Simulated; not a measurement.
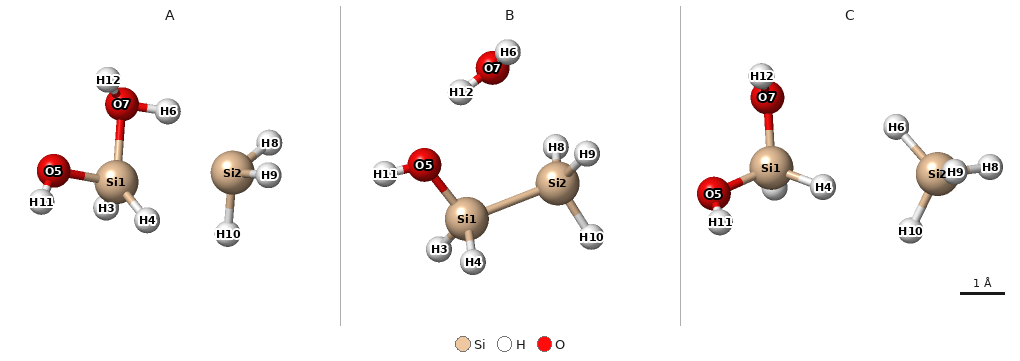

Three geometries of Si2H8O2: a saddle point and the two minima that it joins, in shuffled order. A ball-and-stick model, seen from a free direction. Sticks join atoms that are closer than about 1.2 times the sum of their covalent radii (a little more with hydrogen).

Stationary points at PBE0-D4/def2-TZVP, single-point energies with CCSD(T)/CBS (def2-TZVPP where no basis is named). The energies are electronic, without zero-point or thermal terms, and both ends are the minima reached downhill from the saddle, with any fragments still in contact. CCSD(T)/CBS stands for a frozen-core estimate: MP2 correlation extrapolated from def2-TZVPP and def2-QZVPP, CCSD(T) minus MP2 from the smaller set.

Question: Identify the saddle point and describe the reaction.

Answer: Frame A is the saddle point. Counted by bonded pieces, B holds H₂O + Si₂H₆O and C holds SiH₄ + SiH₄O₂. From B over the saddle to C, bonds form: Si1–O7 (3.55 → 1.83 → 1.63 Å), Si2–H6 (3.53 → 2.08 → 1.48 Å). Bonds break: Si1–Si2 (2.34 → 2.76 → 3.97 Å), H6–O7 (0.96 → 1.08 → 3.26 Å). The saddle has one imaginary mode, 673i cm⁻¹. With CCSD(T)/CBS the barrier is 168.2 kJ/mol from B and 264.1 kJ/mol from C, and C lies 95.9 kJ/mol below B.

Cost: 3 of the runs behind this (PBE0-D4/def2-TZVP vibrational analysis; inputs of 12 atoms) took 1.9 to 2.1 min of wall time each, on 4 threads of Arm Neoverse V1. Launch command: `dft run in.yaml --threads 4 --pin off --events-out ev --progress --plain --max-ram 9574MiB`. The hosts were shared with other jobs. The program was a development build.
